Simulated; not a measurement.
## Structural relaxation of CaS/ZrS superlattice along [001] (32 atoms)

How does CaS/ZrS superlattice along [001] (32 atoms) relax, and what do bonds and levels look like afterwards?

Program: an electronic-structure code. Level of theory: Kohn-Sham DFT, PBE, PAW (set soft_2), plane waves. Results are calculated unless marked as measured.

## Step 1: The structure

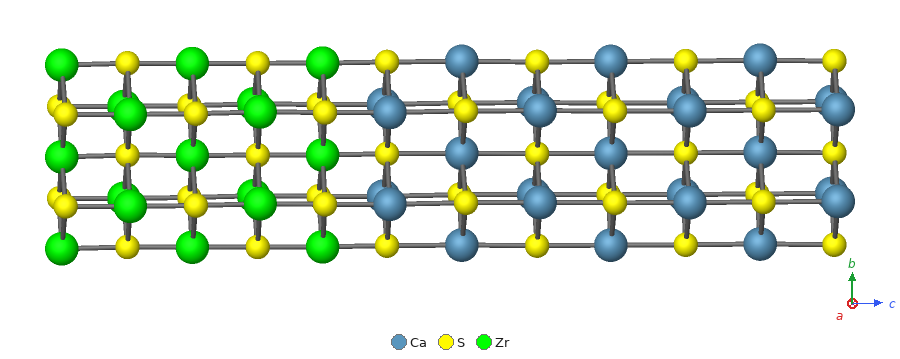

Start, viewed in part; calcium blue, sulfur yellow, zirconium green. Drawn is a stretch of 31 Å of the 45 Å that the cell measures along c, seen along the normal of the bc plane, with neighbouring cells across it.

The cell holds 32 atoms: 8 Ca, 16 S and 8 Zr. Its edges and angles: a = 3.712 Å, b = 3.712 Å, c = 45.095 Å, α = 90.0°, β = 90.0°, γ = 90.0°. It derives from CaS and ZrS. Rock-salt lattice with in-plane constant 5.25 Å; 4 periods of CaS and 4 of ZrS along [001], 1 x 1 in-plane cells; the two parts stretched along z by 1.1474 and 1.0; not relaxed, displaced by a Gaussian of 0.02 Å. Regions: CaS, 16 atoms (8 Ca and 8 S); ZrS, 16 atoms (8 Zr and 8 S).

Before any run, some limits are plain. The cell is under 6 Å thick along two periodic directions, so every atom has periodic images of itself close by, which move with it. The host structure and its lattice constant were typed by rule, without a check against the phase diagram.

## Step 2: Cell and atoms relaxed

The cell is relaxed with the atoms, since the starting lattice needn't suit this functional.

Input file input.yaml:

```yaml
crystal:
  lattice:
    - [3.71231, 0.0, 0.0]
    - [0.0, 3.71231, 0.0]
    - [0.0, 0.0, 45.0954]
  atoms:
    - { symbol: Ca, position: [0.99893, 0.9979, 0.99933] }
    - { symbol: S, position: [0.49917, 0.50358, 0.99968] }
    - { symbol: Ca, position: [0.50654, 0.50453, 0.06662] }
    - { symbol: S, position: [0.00563, 0.00875, 0.0675] }
    [... 22 atom lines left out ...]
    - { symbol: Zr, position: [0.49858, 0.4992, 0.82536] }
    - { symbol: S, position: [0.9893, 0.99803, 0.82561] }
    - { symbol: Zr, position: [0.00037, 0.01201, 0.88323] }
    - { symbol: S, position: [0.51007, 0.49686, 0.88395] }
    - { symbol: Zr, position: [0.50468, 0.49492, 0.94204] }
    - { symbol: S, position: [0.00273, 0.00117, 0.94129] }
kpoints:
  mp_grid: { grid: [4, 4, 1] }
hamiltonian:
  xc: pbe
scf:
  occupations: { method: fermi_dirac, width: 0.025 }
output:
  forces: true
relax:
  f_tol: 0.03
  max_steps: 50
  cell: {}
```

Command:

```sh
$ dft run input.yaml --threads 4 --pin off --max-ram 8192MiB --backend cpu --events-out ev --progress --plain --runs-dir out
```

Wall time 4.9 min (4 threads of Intel Xeon 6975P-C (Granite Rapids), shared host); peak memory 2.5 GiB.

Step by step:

```tsv
step	energy less that of the first step (eV)	largest force component (eV/Å)	pressure (GPa)	volume (Å³)
1	0.0000	0.8697	5.38	621.47
2	-1.3742	0.4392	-1.13	658.68
3	-1.7523	0.3990	-0.21	650.63
4	-1.9883	0.5738	0.81	642.38
5	-2.0378	0.4108	1.61	637.03
6	-2.1253	0.5646	-0.05	647.31
7	-2.2327	0.2828	-0.15	650.43
8	-2.3994	0.0970	-0.15	650.11
9	-2.4421	0.1727	0.43	647.36
10	-2.5062	0.0818	-0.07	651.72
11	-2.5158	0.0555	0.10	650.28
12	-2.5049	0.1425	0.12	650.77
13	-2.5184	0.0129	-0.02	651.56
14	-2.5223	0.0130	-0.01	651.56
```

Relaxation step 12 was tried and not accepted.

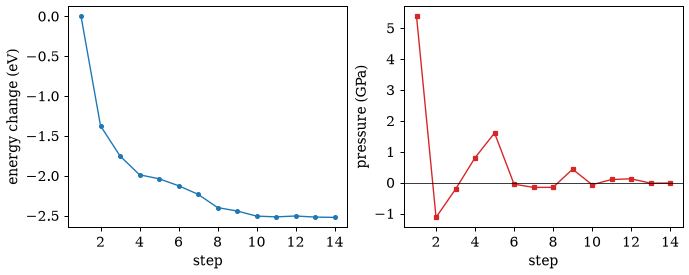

Energy and pressure along the relaxation.

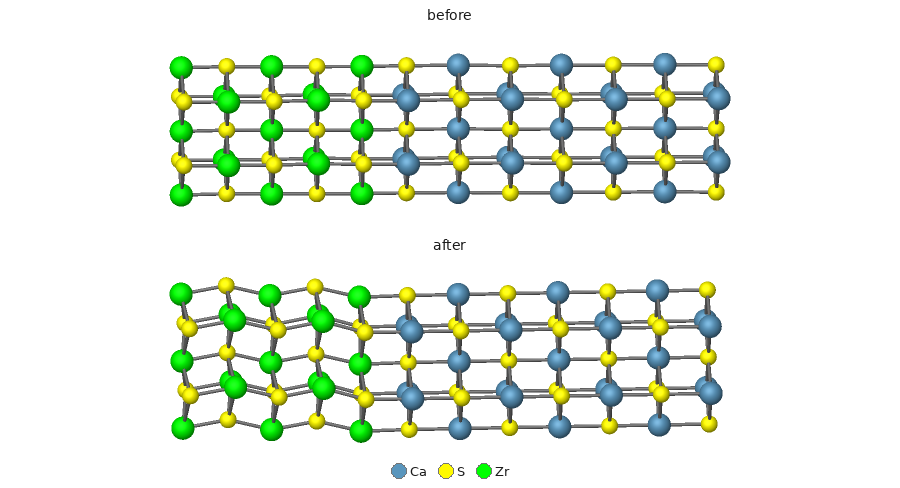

Before and after, at one scale. Drawn is a stretch of 31 Å of the 45 Å that the cell measures along c, seen along the normal of the bc plane, with neighbouring cells across it.

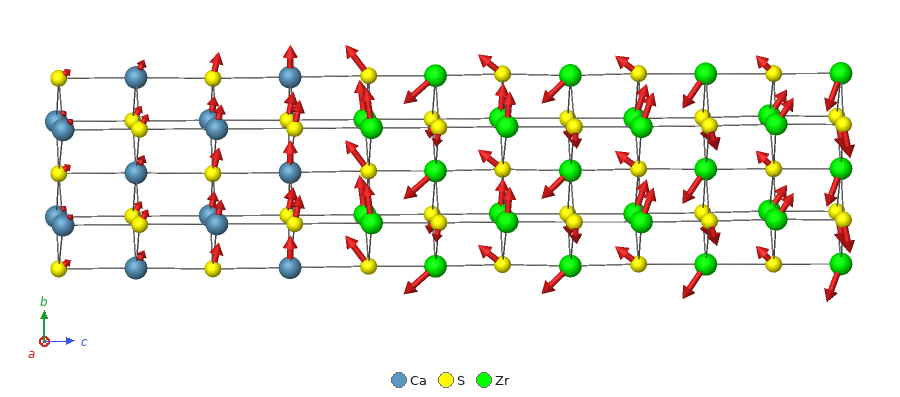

Displacements in the relaxation, exaggerated, measured against the changing cell; the longest in the cell stands for 0.43 Å. Drawn is a stretch of 30 Å of the 45 Å that the cell measures along c and a slice 4 Å thick, seen along the normal of the bc plane, with neighbouring cells across it.

```tsv
cell as run	before	after	change
a (Å)	3.712	3.798	+2.3 %
b (Å)	3.712	3.912	+5.4 %
c (Å)	45.095	43.871	-2.7 %
α (°)	90.00	91.63	+1.8 %
β (°)	90.00	89.98	-0.0 %
γ (°)	90.00	89.97	-0.0 %
volume (Å³/atom)	19.42	20.36	+4.8 %
```

The atoms that moved most (Å, as changes of fractional coordinates times the final cell):

```tsv
atom	dx	dy	dz	length
Zr19	0.025	-0.287	-0.321	0.431
Zr27	0.002	-0.350	-0.236	0.422
S18	0.017	0.328	-0.246	0.410
Zr31	-0.025	-0.380	-0.144	0.407
Zr23	0.011	-0.280	-0.287	0.401
Zr17	0.020	0.394	-0.051	0.397
Ca1	-0.004	-0.269	0.246	0.365
S32	-0.017	-0.348	0.069	0.355
```

Final coordinates:

```xyz
32
Lattice="3.7978 0.0009 0.0007 0.0009 3.9119 -0.0534 0.0084 -0.6492 43.8662" Properties=species:S:1:pos:R:3 pbc="T T T"
Ca    3.7985    2.9865   44.0300
S     1.8990    1.0269   43.9603
Ca    1.8900    1.7139    3.0548
S    -0.0093   -0.2423    3.0825
Ca   -0.0073   -0.2063    5.9946
S     1.8920    1.7498    5.9511
Ca    1.8957    1.7842    8.8663
S    -0.0028    3.7397    8.8375
Ca    3.7995    3.7745   11.7446
S     1.9001    1.8182   11.7723
Ca    1.9047    1.8522   14.6695
S     0.0063    3.8080   14.6590
Ca    3.8076    3.8440   17.5565
S     1.9082    1.8874   17.5815
Ca    1.9103    1.9198   20.4481
S     3.8099    3.8790   20.5177
Zr    3.8112    3.9586   23.3235
S     1.9113    1.9454   23.1708
Zr    1.9055    1.2755   25.6254
S     0.0089    3.3515   25.8994
Zr    0.0123   -0.0780   28.5855
S     1.9113    1.7771   28.2369
Zr    1.9081    1.1831   30.7677
S     3.8072    3.2384   31.0759
Zr    0.0082    3.7175   33.7080
S     1.9074    1.6633   33.4000
Zr    1.9029    1.0674   35.9435
S     3.8022    3.1245   36.2395
Zr    0.0082   -0.2864   38.9041
S     1.9062    1.5496   38.5767
Zr    1.9000    0.9453   41.1537
S     0.0010   -0.9542   41.3596
```

The relaxation changed the energy by -78.8 meV/atom, and atoms moved by 0.29 Å r.m.s., 0.43 Å at most.

## Step 3: Local order after relaxation

Density 3.98 g/cm³, 20.36 Å³ an atom.

Pair distribution functions g(r), in bins of 0.2 Å:

```tsv
r (Å)	total	S-S	S-Ca	S-Zr	Ca-Ca	Ca-Zr	Zr-Zr
2.50	0.31	0.00	0.00	1.25	0.00	0.00	0.00
2.70	4.43	0.00	9.25	8.45	0.00	0.00	0.00
2.90	1.72	0.00	3.35	3.56	0.00	0.00	0.00
3.10	0.40	0.00	0.00	0.00	0.00	0.00	6.45
3.30	0.18	0.71	0.00	0.00	0.00	0.00	0.00
3.50	0.09	0.35	0.00	0.00	0.00	0.00	0.00
3.70	2.08	5.46	0.00	0.00	4.55	0.00	6.80
3.90	2.91	4.67	0.00	0.00	18.60	1.02	7.36
4.10	0.80	1.23	0.00	0.96	0.00	1.00	2.00
4.30	0.49	0.68	0.00	0.64	0.00	0.00	2.60
4.50	0.12	0.00	0.00	0.48	0.00	0.00	0.00
4.70	1.39	0.00	2.86	2.71	0.00	0.00	0.00
4.90	0.72	0.00	2.73	0.17	0.00	0.00	0.00
5.10	0.35	0.46	0.00	0.62	0.00	0.00	1.22
5.30	0.19	0.00	0.00	0.45	0.00	0.30	0.59
5.50	1.48	2.43	0.00	1.33	4.33	0.00	4.33
5.70	0.62	0.00	0.00	2.25	0.49	0.24	0.00
5.90	0.43	0.36	0.23	0.45	0.95	0.00	1.84
6.10	2.70	0.00	6.53	4.16	0.00	0.22	0.00
6.30	1.51	1.62	1.39	1.82	0.00	0.00	4.86
6.50	1.35	1.71	1.96	0.78	0.00	0.39	3.07
6.70	1.13	1.99	0.00	0.00	5.80	1.08	2.19
6.90	1.31	2.58	0.00	0.00	7.20	1.18	1.03
7.10	0.22	0.49	0.00	0.00	0.98	0.31	0.00
7.30	0.29	0.61	0.00	0.00	0.00	0.00	2.14
7.50	0.59	1.00	0.00	0.22	1.13	0.00	3.46
7.70	0.59	0.31	0.07	1.51	0.00	0.00	1.94
7.90	1.07	1.62	0.13	0.59	4.13	0.77	2.08
```

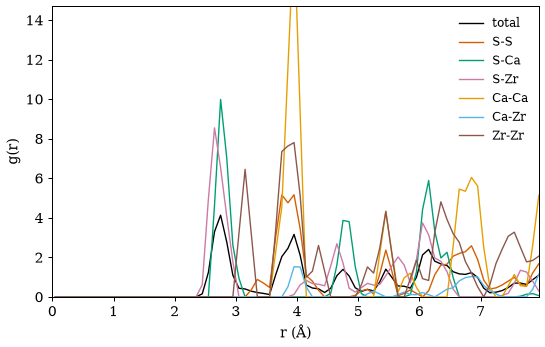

Pair distribution functions, lightly smoothed, with peaks cut at 14.

Bonds by pair of elements; cutoffs follow the first minimum of g(r), held within bounds set by covalent radii, and pairs that aren't listed don't count as bonded:

```tsv
pair A-B	cutoff (Å)	bonds	mean length (Å)	spread (Å)	shortest (Å)	B about A	A about B
S-Ca	3.33	48	2.78	0.084	2.72	3	6
S-Zr	3.23	48	2.71	0.08	2.54	3	6
```

How many atoms have how many bonded neighbours:

```tsv
element	mean	6
Ca	6	8
S	6	16
Zr	6	8
```

Bond angles (no mean is given where the spread exceeds 20°):

```tsv
angle	count	mean (°)	spread (°)
S-Ca-S	120	-	-
S-Zr-S	120	-	-
Ca-S-Ca	110	-	-
Zr-S-Zr	110	-	-
Ca-S-Zr	20	-	-
```

Counting bonds as in the table, all Ca atoms have 6, all S atoms have 6 and all Zr atoms have 6 bonded neighbours.

## Step 4: Single point at the relaxed geometry

The electronic structure is read at the final geometry, in a run of its own.

Input file input.yaml:

```yaml
crystal:
  lattice:
    - [3.79778, 0.00087, 0.00069]
    - [0.00087, 3.91186, -0.05345]
    - [0.00836, -0.64923, 43.86624]
  atoms:
    - { symbol: Ca, position: [0.99776, 0.92999, 0.00485] }
    - { symbol: S, position: [0.49773, 0.4288, 0.00266] }
    - { symbol: Ca, position: [0.49741, 0.44966, 0.07018] }
    - { symbol: S, position: [0.99742, 0.94971, 0.07021] }
    [... 22 atom lines left out ...]
    - { symbol: Zr, position: [0.49915, 0.40883, 0.81988] }
    - { symbol: S, position: [0.99914, 0.93579, 0.82726] }
    - { symbol: Zr, position: [0.0002, 0.07398, 0.88697] }
    - { symbol: S, position: [0.49986, 0.54207, 0.88007] }
    - { symbol: Zr, position: [0.49813, 0.39733, 0.93864] }
    - { symbol: S, position: [0.9982, 0.91254, 0.94275] }
kpoints:
  mp_grid: { grid: [4, 4, 1] }
hamiltonian:
  xc: pbe
scf:
  occupations: { method: fermi_dirac, width: 0.025 }
output:
  forces: true
  stress: true
  populations: true
  dos:
    method: { smearing: { sigma: 0.1 } }
    de: 0.1
    projected:
      site_lists:
        Ca: [Ca]
        S: [S]
        Zr: [Zr]
        CaS: [0, 1, 2, 3, 4, 5, 6, 7, 8, 9, 10, 11, 12, 13, 14, 15]
        ZrS: [16, 17, 18, 19, 20, 21, 22, 23, 24, 25, 26, 27, 28, 29, 30, 31]
  eigenvalues: true
  write_density: true
  write_potential: true
  volumetric_format: npy
  elf: true
```

Run time: 50 s. Hardware: 4 threads; peak memory 2.6 GiB.

Numbers from this run:

```
free energy                             : -62494.8258 eV
free energy per atom                    : -1952.9633 eV/atom
SCF cycles                              : 22
pressure                                : -0.01329 GPa
r.m.s. force component                  : 0.00402 eV/Å
longest force                           : 0.01554 eV/Å
Fermi energy                            : 11.03 eV
levels partly filled by over 2 per cent : 10
spilling of the projection              : 0.01238
```

By region:

```tsv
region	atoms	mean length of the force (eV/Å)
CaS	16	0.002
ZrS	16	0.009
```

States in the cell by windows of 1 eV, zero at the Fermi level; the larger projections on atomic orbitals stand beside the total:

```tsv
from (eV)	to (eV)	total	ZrS	S p	Zr d	CaS
-10	-8	0.0	0.0	0.0	0.0	0.0
-8	-7	0.7	0.7	0.5	0.2	0.0
-7	-6	11.2	11.0	7.6	2.1	0.2
-6	-5	18.6	15.3	13.7	3.5	3.2
-5	-4	30.9	17.0	24.5	3.8	13.3
-4	-3	30.2	4.2	27.5	0.7	24.6
-3	-2	5.1	0.8	4.2	0.7	4.1
-2	-1	5.9	5.5	0.5	4.9	0.1
-1	0	9.5	8.8	0.8	7.9	0.1
0	1	12.2	10.0	0.8	8.9	0.1
1	2	27.5	19.2	1.5	16.5	0.5
```

Between -26 and -10 eV lie 80 more states.

The stored curve holds about 192 of the 272 electrons; the rest, give or take the few that broadening carries across the Fermi level, lie in deeper levels below its range.

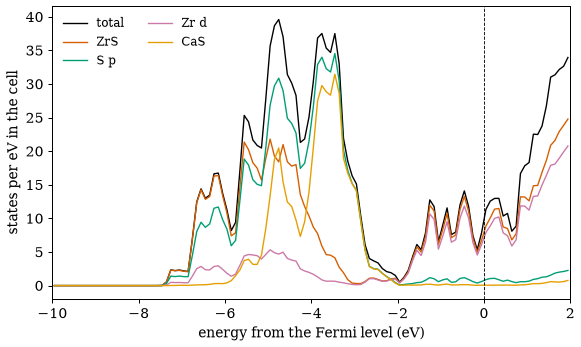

Total and projected density of states, with the broadening of the input.

The levels nearest the highest filled one (over half full), pooled over k-points and spins:

```tsv
level less the highest filled one (eV)	occupation
-0.171	2.00
-0.127	1.99
-0.0952	1.97
-0.0904	1.97
-0.083	1.96
0	1.24
0.0191	0.858
0.0193	0.855
0.0231	0.782
0.024	0.764
0.059	0.265
0.0766	0.14
```

Planar average of the electrostatic potential energy along the normal, with the Fermi level as zero, after a running mean with a triangular window 4 Å wide at its base:

```tsv
height (Å)	potential energy (eV)
0.0	-6.55
1.8	-4.64
3.5	-6.11
5.3	-5.40
7.0	-4.80
8.8	-6.47
10.5	-4.53
12.3	-5.92
14.0	-5.51
15.8	-4.74
17.5	-6.60
19.3	-4.70
21.0	-6.13
22.7	-7.39
24.4	-8.62
26.2	-8.21
27.9	-7.96
29.7	-8.64
31.4	-7.96
33.2	-8.11
34.9	-8.64
36.7	-7.81
38.4	-8.34
40.2	-8.64
42.0	-7.17
43.7	-6.42
```

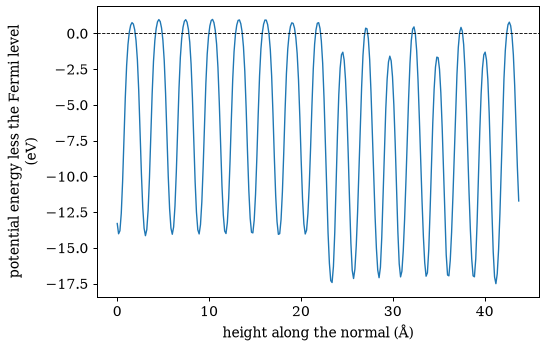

Planar average of the electrostatic potential energy; the dashed line is the Fermi level.

Within 0.4 eV of the Fermi level the largest share is Zr d (89 % of the projected weight).

## Step 5: Results

| Quantity | Value |
| --- | --- |
| energy change in the relaxation | -78.82 meV/atom |
| r.m.s. displacement | 0.288 Å |
| largest displacement | 0.431 Å |
| free energy per atom | -1952.9633 eV/atom |
| density | 3.984 g/cm³ |
| pressure | -0.01329 GPa |
| r.m.s. force component | 0.00402 eV/Å |
| wall time of the 2 DFT runs | 5.8 min |

**Reading.** Relaxation lowers the energy by 78.8 meV/atom and moves atoms by 0.29 Å r.m.s. Displacements are taken in the final cell, so they leave out its strain. By the final cutoffs no bond was broken or made. The cell grew by 4.8 % in volume. First to last step the energy falls by 2.522 eV; the largest move, 0.43 Å, is that of Zr19. Counting bonds as in the table, all Ca atoms have 6, all S atoms have 6 and all Zr atoms have 6 bonded neighbours. 10 levels are partly filled, by over 2 % (on the run's k-points): no clear gap opens at this level. Levels of broken or missing bonds inside a gap of the host would look the same.

[Logs are printed without paths, hosts, clocks, repeated set-up lines and the standing remarks that a program may print on its own settings, such as how far it seeks lower states.]

[Hosts, paths, dates, database ids (printed as entryN), source tags and the programs' standing remarks are cut or masked in the printed files.]
